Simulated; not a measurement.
**singlet SnH2Cl+ at 6 levels**

Wanted: a comparison of 6 runs (HF/STO-3G, B2PLYP/STO-3G, HSE06/STO-3G, r2SCAN0/STO-3G, MP2/STO-3G, CCSD/STO-3G) of singlet SnH2Cl+. 

The results are computed with an electronic-structure code.

51 further runs of the same task are left out: 15 that didn't finish, 36 set aside as unsound or not needed.

### Step 1. The system as given

SnH2Cl+ has 4 atoms, charge +1, and is taken as a singlet. SMILES of the parent species: `[Cl][SnH2]`. The shape is that of a PBE0-D4/def2-TZVP optimisation. That shape belongs to the parent species and isn't relaxed for this state.

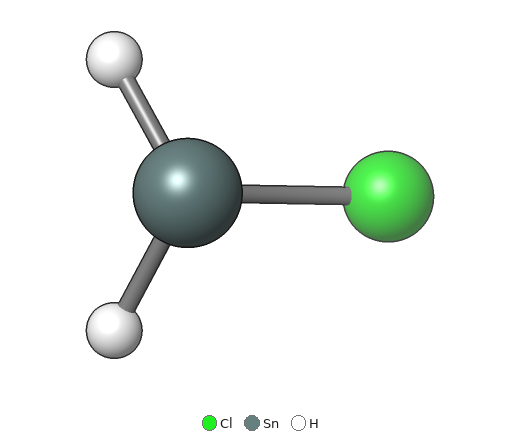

Viewed from a chosen angle; chlorine green, tin teal, hydrogen white.

### Step 2. A single-point energy at HF/STO-3G (run 1)

run.yaml reads:

```yaml
basis:
  gaussian:
    orbitals: STO-3G
crystal:
  periodic: [false, false, false]
  atoms:
    - {symbol: Cl, position_ang: [-1.882600, 0.398400, -0.585000]}
    - {symbol: Sn, position_ang: [0.380000, -0.179600, -0.397100]}
    - {symbol: H, position_ang: [0.412500, -1.500000, 0.709600]}
    - {symbol: H, position_ang: [1.145500, 1.221000, 0.252100]}
total_charge: 1
hamiltonian:
  xc: hf
accuracy: high
```

Started as:

```console
$ dft run run.yaml --threads 1 --pin off --max-ram 2610MiB --events-out events.jsonl --progress --plain --runs-dir runs
```

The program printed:

```text
Warning: RAYON_NUM_THREADS=1 ignored (pool sized by the plan → 1); use --threads N
Functional definition: HF
  name "HF"
  exchange = exact_x
  correlation = 0
682 factors; integrals over basis functions are off by at most 5.9e-9 eV
mean field evaluation 1: about -174663.4326 eV, gradient 1.6e1 eV
mean field evaluation 2: about -174663.4433 eV, gradient 1.6e1 eV
mean field evaluation 4: about -174665.6502 eV, gradient 9.0e-1 eV
mean field evaluation 8: about -174665.6575 eV, gradient 1.3e-4 eV
mean field -174665.65745620 eV, -6418.8445188805 hartree, gradient 2.3e-8 eV, S^2 0.000000; 0 other end points of the search recorded, 0 dependent functions left out
reference -174665.65745620 eV, -6418.8445188805 hartree; 34, 34 occupied and 4, 4 virtual orbitals, 682 factors
Total energy: -174665.65745620 eV, -6418.8445188805 hartree
```

It took 0.53 s on 1 thread of Arm Neoverse V2, shared host.

### Step 3. The energy at B2PLYP/STO-3G (run 2)

input.yaml reads:

```yaml
basis:
  gaussian: {orbitals: STO-3G}
crystal:
  periodic: [false, false, false]
  atoms:
    - symbol: Cl
      position_ang: [-1.882600, 0.398400, -0.585000]
    - symbol: Sn
      position_ang: [0.380000, -0.179600, -0.397100]
    - symbol: H
      position_ang: [0.412500, -1.500000, 0.709600]
    - symbol: H
      position_ang: [1.145500, 1.221000, 0.252100]
total_charge: 1
hamiltonian: {xc: {name: B2PLYP}}
correlation: {frozen_orbitals: {Cl: 5, H: 0, Sn: 18}}
accuracy: high
```

Started as:

```console
$ dft run input.yaml --threads 1 --pin off --max-ram 2610MiB --events-out events.jsonl --progress --plain --runs-dir runs
```

The program printed (excerpt; [...] marks lines left out):

```text
Warning: RAYON_NUM_THREADS=1 ignored (pool sized by the plan → 1); use --threads N
Functional definition: B2PLYP
  name "B2PLYP"
[...]
682 factors; integrals over basis functions are off by at most 5.9e-9 eV
[...]
mean field -174719.78130559 eV, -6420.8335336590 hartree, gradient 1.3e-8 eV, S^2 0.000000; 0 other end points of the search recorded, 0 dependent functions left out
23 core orbitals not correlated: weight in the atoms' cores, before any rotation towards them, 1.000 or more for the frozen orbitals, at most 0.000 for the correlated occupied ones
reference -174719.78132325 eV, -6420.8335343083 hartree; 11, 11 occupied and 4, 4 virtual orbitals, 682 factors
second order -1.79021258 eV of doubles, -0.00000000 eV of singles
Total energy: -174720.26468065 eV, -6420.8512973650 hartree
```

It took 2.6 s on 1 thread of Arm Neoverse V2, shared host; peak memory 0.13 GiB.

### Step 4. The energy at HSE06/STO-3G (run 3)

job.yaml reads:

```yaml
crystal:
  periodic: [false, false, false]
  atoms:
    - symbol: Cl
      position_ang: [-1.882600, 0.398400, -0.585000]
    - symbol: Sn
      position_ang: [0.380000, -0.179600, -0.397100]
    - symbol: H
      position_ang: [0.412500, -1.500000, 0.709600]
    - symbol: H
      position_ang: [1.145500, 1.221000, 0.252100]
basis:
  gaussian:
    orbitals: STO-3G
total_charge: 1
hamiltonian:
  xc: {name: HSE06}
accuracy: high
```

Started as:

```console
$ dft run job.yaml --threads 1 --pin off --max-ram 2610MiB --events-out events.jsonl --progress --plain --runs-dir runs
```

The program printed:

```text
Warning: RAYON_NUM_THREADS=1 ignored (pool sized by the plan → 1); use --threads N
Functional definition: HSE06
  name "HSE06"
  parameter a = 0.25
  parameter omega = 0.11/bohr
  exchange = pbe_x - a*pbe_x_sr(omega) + a*exact_x_sr(omega)
  correlation = pbe_c
682 factors; integrals over basis functions are off by at most 5.9e-9 eV
54 factors; integrals over basis functions are off by at most 1.6e-9 eV
mean field evaluation 1: about -174723.1962 eV, gradient 1.9e1 eV
mean field evaluation 2: about -174698.2072 eV, gradient 6.2e1 eV
mean field evaluation 4: about -174726.5921 eV, gradient 9.7e-1 eV
mean field evaluation 8: about -174726.5531 eV, gradient 7.8e-4 eV
mean field evaluation 16: about -174726.5531 eV, gradient 7.3e-9 eV
mean field -174726.55306971 eV, -6421.0823914004 hartree, gradient 1.2e-8 eV, S^2 0.000000; 0 other end points of the search recorded, 0 dependent functions left out
reference -174726.55307153 eV, -6421.0823914673 hartree; 34, 34 occupied and 4, 4 virtual orbitals, 682 factors
Total energy: -174726.55307153 eV, -6421.0823914673 hartree
```

It took 2 s on 1 thread of Arm Neoverse V2, shared host; peak memory 0.13 GiB.

Runs 4 to 5 aren't shown in full; the table further down has their settings and results.

### Step 5. The energy at CCSD/STO-3G (run 6)

input.yaml reads:

```yaml
crystal:
  periodic: [false, false, false]
  atoms:
    - {symbol: Cl, position_ang: [-1.882600, 0.398400, -0.585000]}
    - {symbol: Sn, position_ang: [0.380000, -0.179600, -0.397100]}
    - {symbol: H, position_ang: [0.412500, -1.500000, 0.709600]}
    - {symbol: H, position_ang: [1.145500, 1.221000, 0.252100]}
basis:
  gaussian:
    orbitals: STO-3G
total_charge: 1
correlation:
  method: ccsd
  frozen_orbitals: {Cl: 5, H: 0, Sn: 18}
accuracy: high
scf:
  omitted_lower_state_checks: [cluster_reference, increment]
```

Started as:

```console
$ dft run input.yaml --threads 1 --pin off --max-ram 2610MiB --events-out events.jsonl --progress --plain --runs-dir runs
```

The program printed (excerpt; [...] marks lines left out):

```text
Warning: RAYON_NUM_THREADS=1 ignored (pool sized by the plan → 1); use --threads N
Functional definition: HF
  name "HF"
[...]
682 factors; integrals over basis functions are off by at most 5.9e-9 eV
[...]
mean field -174665.65745620 eV, -6418.8445188805 hartree, gradient 2.3e-8 eV, S^2 0.000000; 0 other end points of the search recorded, 0 dependent functions left out
23 core orbitals not correlated: weight in the atoms' cores, before any rotation towards them, 1.000 or more for the frozen orbitals, at most 0.000 for the correlated occupied ones
reference -174665.65745620 eV, -6418.8445188805 hartree; 11, 11 occupied and 4, 4 virtual orbitals, 682 factors
second order -1.18257961 eV of doubles, -0.00000000 eV of singles
cycle   1  -1.48615538 eV  change   -3.0e-1 eV  update   8.3e-2
[...]
cycle  22  -1.74743102 eV  change    1.6e-9 eV  update  7.0e-10
Total energy: -174667.40488722 eV, -6418.9087357862 hartree
Checks for a lower state left out: cluster_reference, increment
```

Wall time 0.69 s (1 thread of Arm Neoverse V2, shared host); peak memory 0.092 GiB.

### Step 6. The series

| run | level | frozen core orbitals | energy (Eh) | wall time |
| --- | --- | --- | --- | --- |
| 1 | HF/STO-3G | – | -6418.844519 | 0.53 s |
| 2 | B2PLYP/STO-3G | 23 | -6420.851297 | 2.6 s |
| 3 | HSE06/STO-3G | – | -6421.082391 | 2 s |
| 4 | r2SCAN0/STO-3G | – | -6421.781415 | 4.2 s |
| 5 | MP2/STO-3G | 23 | -6418.887978 | 0.85 s |
| 6 | CCSD/STO-3G | 23 | -6418.908736 | 0.69 s |

### Step 7. Outcome

| quantity | value |
| --- | --- |
| run 6: total energy | -6418.90874 Eh |
| run 6: correlation energy (23 core orbitals frozen) | -64.2 mEh |
| run 6: T1 diagnostic | 0.020 |

Below the HF energy at the same shape and in the same basis (STO-3G): MP2 -43.5 mEh; CCSD -64.2 mEh. Totals of different functionals can't be ranked against each other. In runs 1, 2, 3, 4, 5, 6 the basis is minimal, so the values are rough. In runs 1, 2, 3, 4, 5, 6 relativity is left out where basis or elements ask for it. All runs together took 11 s, the longest 4.2 s.
